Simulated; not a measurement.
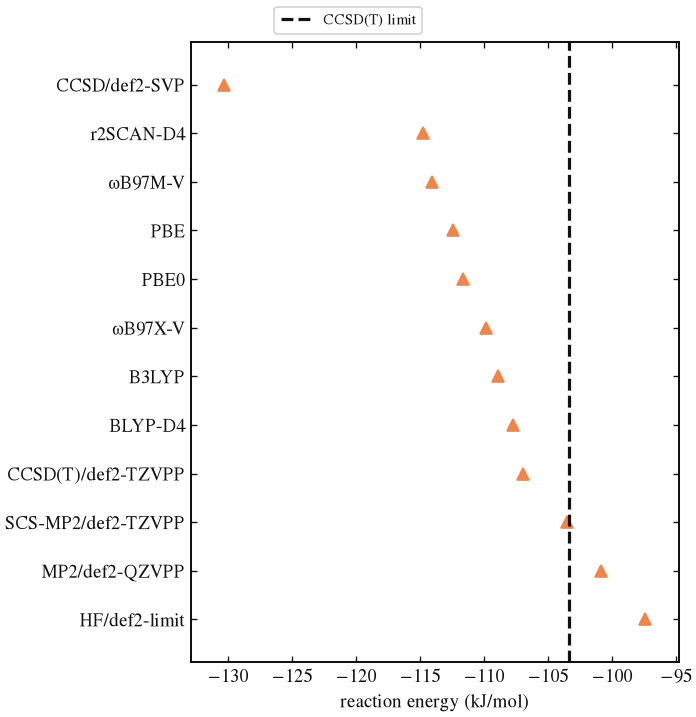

Electronic reaction energy of BSbH₄Te ([BH2][SbH][TeH]) + AlNH₃Cl ([NH2][AlH][Cl]) → AlBNH₄Cl (B[NH][AlH][Cl]) + SbH₃Te ([SbH2][TeH]) (SMILES in brackets) at several levels (functionals in def2-TZVPP unless a basis is named), isolated molecules at PBE0-D4 triple-zeta geometries, minima by their frequencies, no zero-point or thermal terms. The line is frozen-core CCSD(T) at the basis limit (MP2 extrapolated from triple and quadruple zeta, plus CCSD(T) less MP2 in a smaller set). No dispersion term is added to PBE, PBE0 and B3LYP. The distance of CCSD/def2-SVP, CCSD(T)/def2-TZVPP, SCS-MP2/def2-TZVPP and MP2/def2-QZVPP to the limit includes basis error. Core potentials past Kr.

### What do zero-point energy and temperature add?

Zero-point change −2.3 kJ/mol; at 298.15 K and 1 bar the CCSD(T) limit plus thermal terms gives an enthalpy of reaction of −108.0 and a free energy of −102.4 kJ/mol (harmonic PBE0-D4 modes, ideal gas).

### Which level comes closest to the line (CCSD(T) limit), and which misses most?

Closest SCS-MP2/def2-TZVPP (−103.5 kJ/mol), against −103.4 kJ/mol; farthest CCSD/def2-SVP (−130.3 kJ/mol).

Known limits of this run: outer-core shells are correlated without core-valence functions, which makes the correlated values less sure; spin-orbit coupling is left out, and with Sb and Te it can shift these values; one conformer of each flexible molecule.
